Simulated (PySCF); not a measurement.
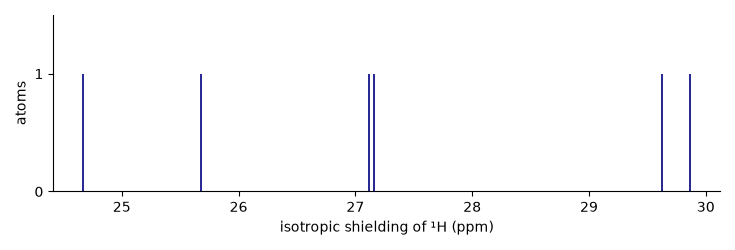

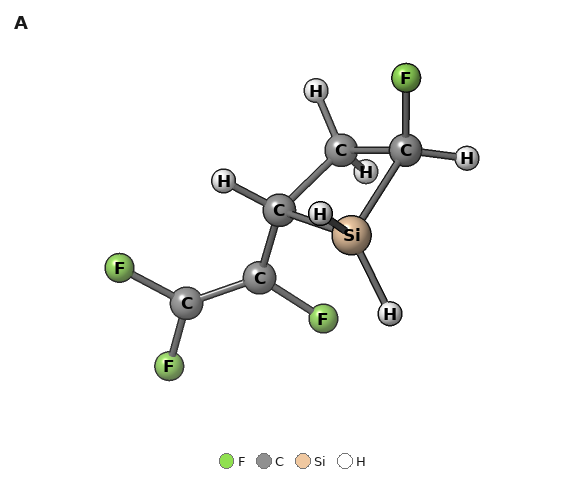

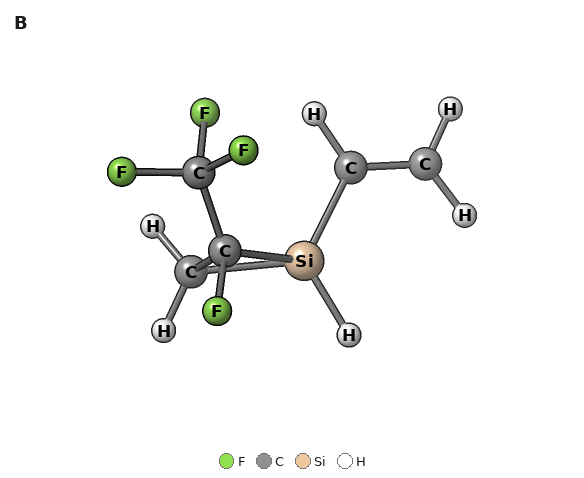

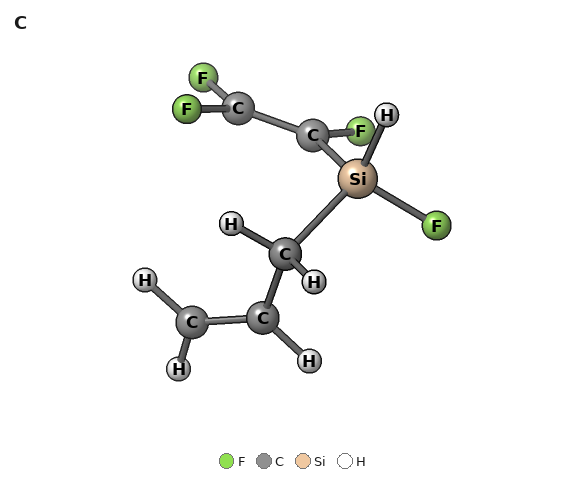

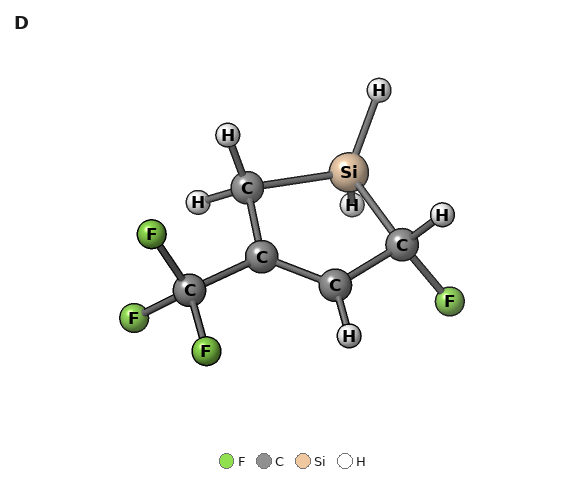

The sticks are computed shieldings of one of the molecules, for one fixed geometry (GFN2-xTB) with near-equal lines merged to their mean. Low shielding means a high chemical shift. Method: GIAO PBE0/pcSseg-1 NMR shielding, non-relativistic, gas phase (PySCF 2.14.0).

Question: Which molecule gives this pattern?

Answer: D, `F[C@@H]1C=C(C(F)(F)F)C[SiH2]1`. Its 6 H atoms give lines at 24.67, 25.68, 27.11, 27.16, 29.63, 29.86 ppm.

The geometry is semi-empirical. Around Si such bond lengths and angles can be off by a tenth of an ångström or more and by several degrees, and values that hang on the shape move with them.

Timing: 4 timed runs behind this (PBE0/pcSseg-1 NMR shielding; inputs of 16 atoms) needed 67 to 84 s of wall time each, on one thread of Arm Neoverse N1. The hosts were shared with other jobs, which can slow a run.
